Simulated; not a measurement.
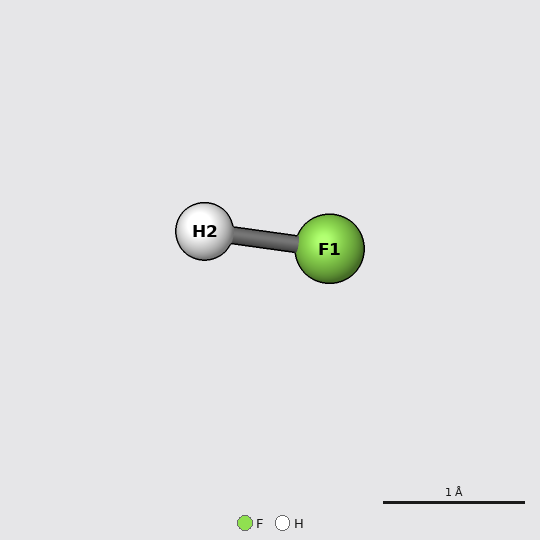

The atoms are numbered. Computed geometry: PBE0-D4/def2-TZVP optimisation. No frequency run is at hand to confirm it as a minimum.

Which atoms are bonded, and how long are the bonds?

| bond | length (Å) |
| --- | --- |
| F1–H2 | 0.920 |

The PBE0-D4/def2-TZVP relaxation behind this (2 atoms in its input) took 0.7 s (wall time) on 4 threads (processor not recorded). The program was a development build.
